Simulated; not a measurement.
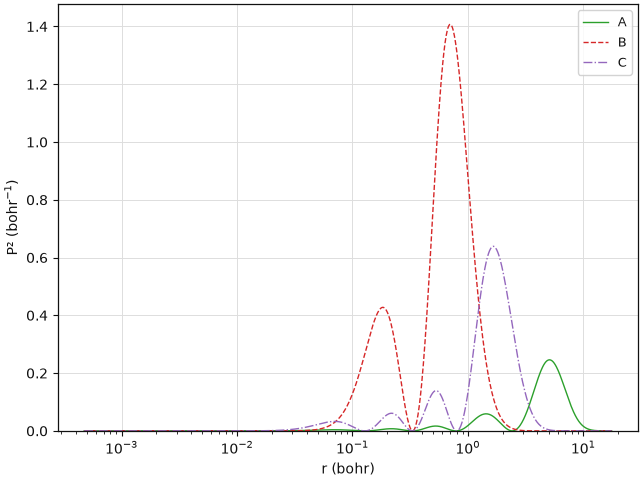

System: the seaborgium ion Sg²⁺, configuration [Xe] 4f14 5d10 5f14 6s2 6p5.5 6d3 7s1 7d0.5 (6p: 3 up, 2.5 down, 6d: 3 up, 0 down, 7s: 1 up, 0 down, 7d: 0.5 up, 0 down). Level of theory: scalar-relativistic Kohn-Sham, exchange-only r2SCAN, spin-polarised, spherical densities, finite nucleus. Computed with the in-house radial solver.

The plot shows the radial probability densities P² of 7d up, 5f up and 6d up.

Q: Which curve belongs to which orbital?

Answer: A is 7d up; B is 5f up; C is 6d up. 5f up: outer maximum at 0.702 bohr, ⟨r⟩ = 0.862 bohr, 1 node, eigenvalue −51.9 eV; 6d up: outer maximum at 1.66 bohr, ⟨r⟩ = 1.99 bohr, 3 nodes, eigenvalue −23.8 eV; 7d up: outer maximum at 5.09 bohr, ⟨r⟩ = 5.58 bohr, 4 nodes, eigenvalue −7.33 eV.

The run behind this took 0.32 s on one thread of Arm Neoverse V2. The host was shared with other jobs, which can slow a run.
